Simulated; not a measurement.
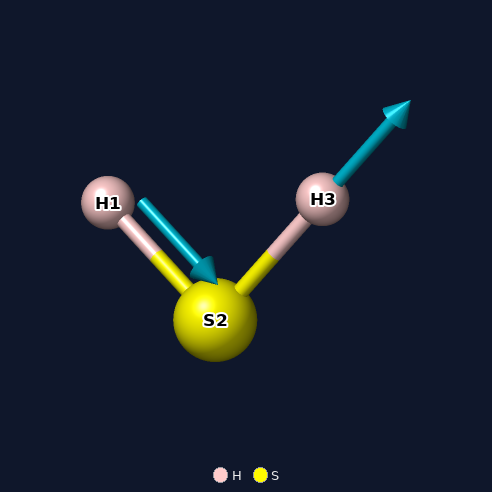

The arrows show one normal mode. Harmonic vibrations computed with RKS PBE0-D4/def2-TZVP at a stationary point of the same level.

**Describe the motion.**

Mostly out-of-phase stretching of 2 S–H bonds.

**Estimate its harmonic wavenumber.**

2740 cm⁻¹; it is mode 3 of 3 counted from the lowest.

Timing: the PBE0-D4/def2-TZVP vibrational analysis behind this (3 atoms in its input) needed 1.7 s of wall time on 2 threads (processor not recorded). The program was a development build.
